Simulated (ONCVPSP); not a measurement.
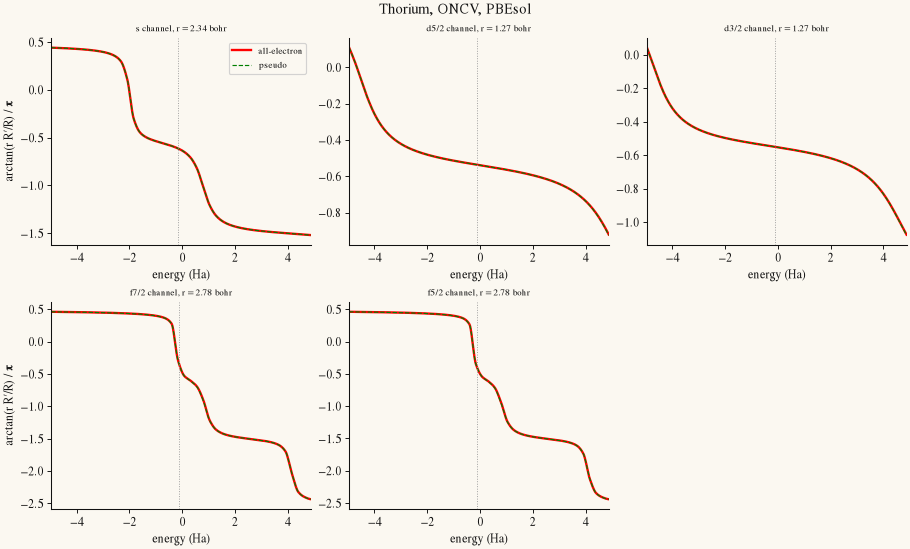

Unwrapped phase arctan(r R′/R) in units of π against energy, all-electron (solid) and pseudo (dashed); the pseudo phase is matched to the all-electron one at the reference energy. Here R(r) is the radial function. The dotted line marks the reference energy of the channel.

- Element: thorium
- Generator: ONCVPSP 4.0.1
- Type: optimised norm-conserving Vanderbilt (ONCV)
- Functional: PBEsol
- Relativity: fully relativistic
- Frozen core: [Xe] 4f14
- Valence charge: 22
- Reference configuration: 5d10 6s2 6p6 6d2.5 7s1.5
- Partial waves: 6s+7s: rc 2.30 bohr, ncon 3, nbas 7, qcut 4.4 1/bohr, 3 projectors, debl 2.7 Ha; 6p: rc 3.05 bohr, ncon 4, nbas 7, qcut 4 1/bohr, 2 projectors, debl 1 Ha; 5d+6d: rc 1.25 bohr, ncon 4, nbas 9, qcut 14.2 1/bohr, 2 projectors; f scattering state at 0.18 Ha: rc 2.75 bohr, ncon 4, nbas 8, qcut 4.3 1/bohr, 3 projectors, debl 2.1 Ha
- Local potential: polynomial inside 1.10 bohr (lpopt 5, dvloc0 0 Ha)
- Core correction: none

In the f channel the program set the typed energies aside and used -0.108, 1.992, 4.092 Ha.

> List the energies at which the logarithmic derivative diverges. (There the phase passes a half-integer multiple of π.)

s: all-electron at -1.3 and 3.9 Ha, pseudo at -1.3 and 3.9 Ha; d5/2: all-electron at -1.5 Ha, pseudo at -1.5 Ha; d3/2: all-electron at -1.9 Ha, pseudo at -1.9 Ha; f7/2: all-electron at 0.0 and 2.5 Ha, pseudo at 0.0 and 2.5 Ha; f5/2: all-electron at -0.0 and 2.4 Ha, pseudo at -0.0 and 2.4 Ha.

> Give the range of good agreement (0.05 rad in phase) for each channel.

s: over the whole range drawn; d5/2: over the whole range drawn; d3/2: over the whole range drawn; f7/2: over the whole range drawn; f5/2: over the whole range drawn.

The potential isn't sound: its ghost test gives GHOST(-) flagged for s at -168.3 eV, p3/2 at -108.4 eV, p1/2 at -68.8 eV; GHOST(+) flagged for s at 224.1 eV (flags above 300 eV left out).

The ONCVPSP run behind this took 8.9 s of wall time on one thread (processor not recorded).
